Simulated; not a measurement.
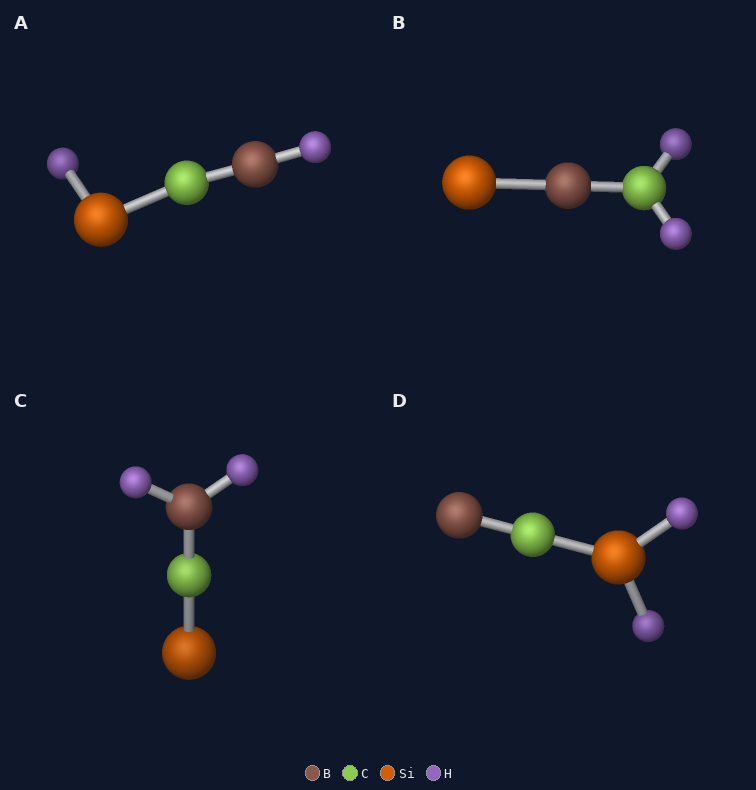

4 stationary structures of one formula. The species has charge −1 and is a spin singlet. Geometries: PBE0-D4/def2-TZVPD. Electronic energies: RHF-CCSD(T) (frozen core)/def2-TZVPPD, without zero-point energy. No frequency run is at hand to confirm each as a minimum.

Rank them by energy, lowest first.

Answer. C is lowest; A lies 17.5 kcal/mol above it, B lies 21.8 kcal/mol above it, D lies 53.0 kcal/mol above it (C2v).

Time and hardware: 4 timed runs behind this (CCSD(T)/def2-TZVPPD; inputs of 5 atoms) needed 8 to 9.5 s of wall time each, on 2 threads of Arm Neoverse V2. The hosts were shared, so the times are rough. The program was a development build.
